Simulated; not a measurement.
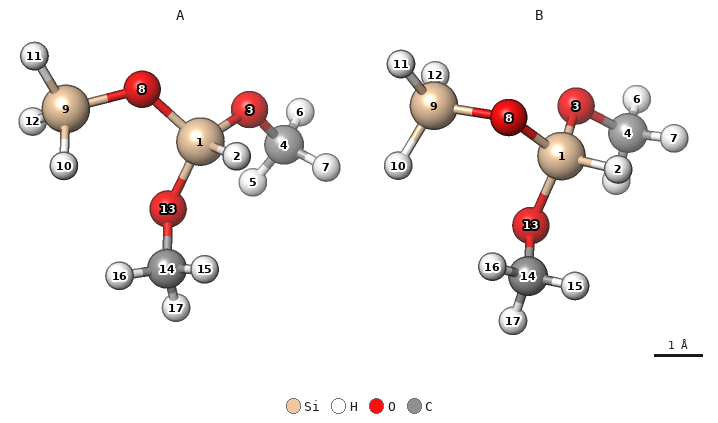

Two geometries of C₂H₁₀O₃Si₂, drawn at one scale. One is the start of a relaxation, the other its converged end. The picture is a ball-and-stick view, seen at a tilt.

These are results of RKS PBE-D4/STO-3G, not measurements. Settings: no spin polarisation; force threshold 0.02 eV/Å; at most 40 steps.

Which of the two is the end point?

Answer. Structure B is the relaxed one. The run prepares the start of a later molecular dynamics calculation, from a guessed geometry. The energy falls by 0.734 eV in 22 geometry steps. The largest force component goes from 2.6 to 0.0067 eV/Å. H12 moves most after the best rigid fit: 1.37 Å. By element the largest moves are H 1.37 Å, O 0.93 Å, C 0.40 Å, Si 0.35 Å. Near-neighbour distances that change, for instance: Si1–O13 1.679 → 1.739 Å, Si1–O3 1.680 → 1.732 Å, O13–C14 1.420 → 1.469 Å, O8–Si9 1.680 → 1.724 Å. Among the angles between lasting bonds that change: Si1–O3–C4 125.0° → 109.2°, Si1–O13–C14 125.0° → 109.6°, Si1–O8–Si9 125.0° → 115.2°. Among other motions, groups turn about Si1–O8 by about 75°, Si1–O13 by about 35°, Si1–O3 by about 35°.

Limits of the set-up: STO-3G is a minimal basis, so the numbers are rough.

Timing: the PBE-D4/STO-3G relaxation behind this (17 atoms in its input) needed 2 min of wall time on one thread of Arm Neoverse V1, with a peak memory of 0.14 GiB. Command: `dft run input.yaml --threads 1 --pin off --max-ram 2048MiB --backend cpu --events-out ev --progress --plain --runs-dir out`. The host was shared, and the program was a development build.
